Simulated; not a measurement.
# Calculations on BH₄F

Part 1: Relaxation

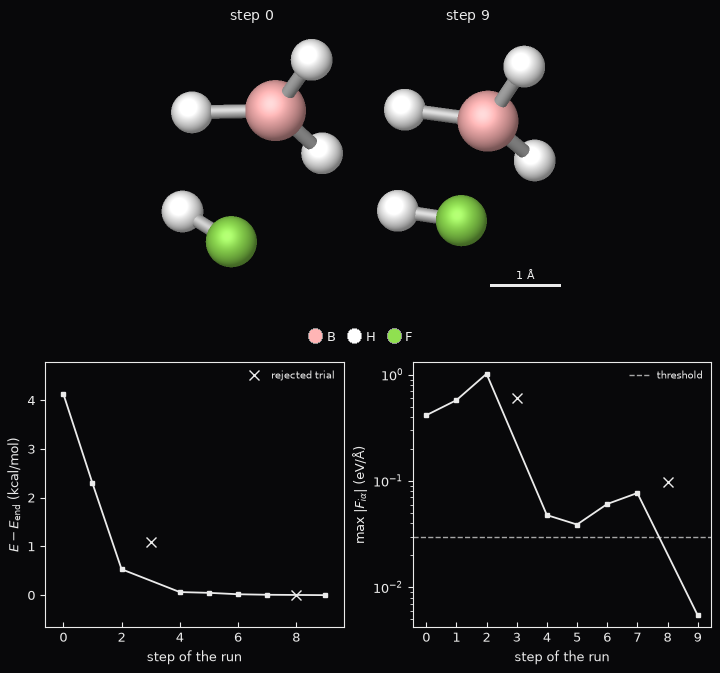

First and last geometry of a relaxation of BH₄F, with the history of the run. Style: ball-and-stick. Shown from a free direction.

The run was meant to prepare an end point of a later path (reaction) calculation, from a guessed geometry; whether the relaxed structure still is that end point isn't judged here.

Method: RKS PBE/def2-SVP. Set-up: no spin polarisation; force threshold 0.03 eV/Å; at most 50 steps.

> Read the history and describe the run.

It converged. After 7 accepted moves (9 points after the start) the energy has fallen by 4.13 kcal/mol. The largest force component goes from 0.41 to 0.0054 eV/Å. The line search rejected the trial steps at points 3, 8 of the run, counted from 0. The F atom moves most after the best rigid fit: 0.44 Å. Largest moves by element: F 0.44 Å, B 0.20 Å, H 0.14 Å. Some distances before and after: B–F 2.510 → 1.885 Å, B–H 1.205 → 1.231 Å, F–H 0.933 → 0.946 Å. Among the angles between lasting bonds that change: H–B–H 119.5° → 117.3°. The run took 8.5 s on 1 thread of Arm Neoverse V1, with other jobs on the host, peak memory 0.1 GiB.

Part 2: Relaxation

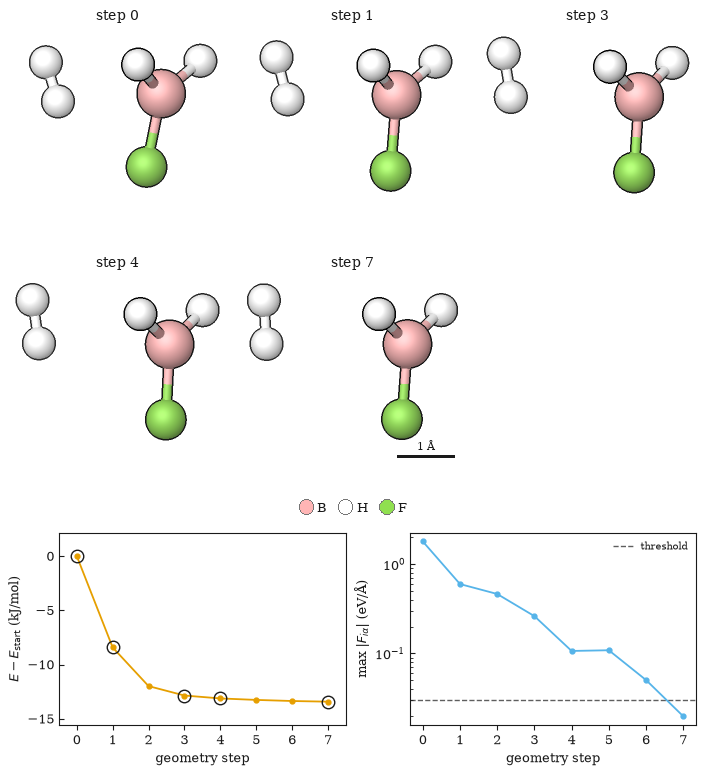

Frames of a relaxation of BH4F, marked on the history of the run. A ball-and-stick model, seen at a tilt.

The run was meant to prepare an end point of a later path (reaction) calculation, from a guessed geometry; whether the relaxed structure still is that end point isn't judged here.

These are results of RKS PBE/def2-SVP, not measurements.

The input:
```yaml
crystal:
  periodic: [false, false, false]
  atoms:
    - { symbol: B, position_ang: [0.01774, -0.445479, -0.342816] }
    - { symbol: H, position_ang: [0.028055, 0.136677, 1.977718] }
    - { symbol: H, position_ang: [1.080641, 0.121753, -0.520995] }
    - { symbol: H, position_ang: [-1.071115, 0.07084, -0.526742] }
    - { symbol: F, position_ang: [0.047529, -1.729885, -0.003288] }
    - { symbol: H, position_ang: [0.003051, -0.556506, 1.776523] }
basis:
  gaussian: { orbitals: def2-SVP }
hamiltonian:
  xc: pbe
relax:
  f_tol: 0.03
  max_steps: 50
```

Launched with:
```bash
dft run input.yaml --threads 1 --pin off --max-ram 2048MiB --backend cpu --events-out ev --progress --plain --runs-dir out
```

**What happens along the run?**

Over 7 geometry steps the energy falls by 13.4 kJ/mol. Largest force component: 1.8 eV/Å at the start, 0.02 eV/Å at the end. The largest move after the best rigid fit is that of H6, 0.54 Å. Largest moves by element: H 0.54 Å, F 0.42 Å, B 0.24 Å. Near-neighbour distances that change, for instance: H2–H6 0.722 → 0.769 Å. The run took 6.9 s on 1 thread of Arm Neoverse V1, with other jobs on the host, peak memory 0.1 GiB. From step 0 to 1: F5 moves most (0.20 Å), energy −8.43 kJ/mol. From step 1 to 3: H6 moves most (0.25 Å), energy −4.43 kJ/mol. From step 3 to 4: H6 moves most (0.04 Å), energy −0.27 kJ/mol. From step 4 to 7: H6 moves most (0.15 Å), energy −0.30 kJ/mol.

Part 3: Path

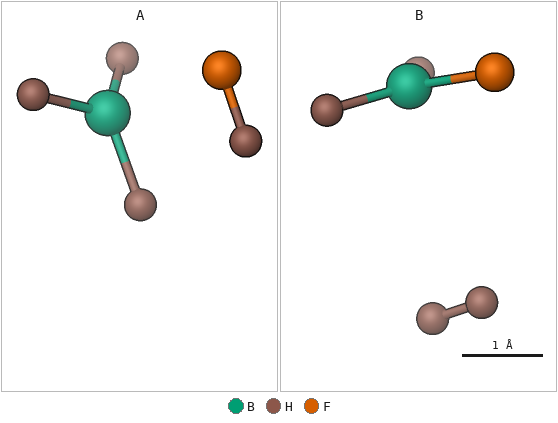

The two relaxed end points of a path for BH4F. Style: ball-and-stick. Shown from a free direction.

The calculation used RKS PBE/def2-SVP.

Run with 5 movable images; climbing image; force threshold 0.05 eV/Å; iteration limit 60.

Start:
```xyz
6

B     0.0024    0.0598    0.0641
H    -0.0035    0.4669    1.2260
H     1.0490    0.1365   -0.5476
H    -1.0530    0.0735   -0.5368
F     0.0586   -1.7361    0.6345
H     0.0523   -1.4032    1.5201
```

End:
```xyz
6

B     0.0166   -0.5072   -0.5717
H     0.0224    0.2959    2.3219
H     1.0733    0.0933   -0.6474
H    -1.0824    0.0134   -0.6373
F     0.0660   -1.8253   -0.4189
H     0.0100   -0.4727    2.3138
```

> Predict the minimum-energy path and its barrier.

The highest point, image 1, lies 0.14 eV above the start and 1.37 eV above the end; the end is at −1.22 eV relative to the start. Breaking: B1–H2 (1.23 → 1.31 at the top → 3.00 Å), F5–H6 (0.95 → 1.13 at the top → 3.05 Å). Forming: B1–F5 (1.89 → 1.67 at the top → 1.33 Å), H2–H6 (1.89 → 1.12 at the top → 0.77 Å). The band converged in 12 iterations. The largest component of the band force went from 5.7 to 0.026 eV/Å. The climbing image converged on the top of the path. Its vibrational analysis gives one imaginary mode (801i cm⁻¹), as a transition state must have.

Energies of the converged images:

```csv
image,path (Å),E (eV)
0,0.00,0.000
1,0.65,0.145
2,1.09,-0.441
3,1.52,-1.008
4,1.95,-1.175
5,2.38,-1.216
6,2.81,-1.221
```

The geometry at the top of the path:

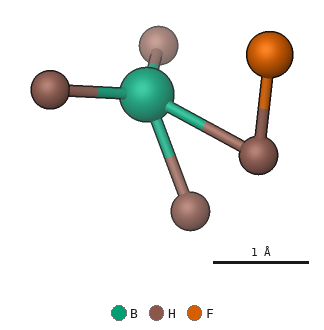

Cost: 45 s on 1 thread of Arm Neoverse V1, on a shared host, peak memory 0.091 GiB.
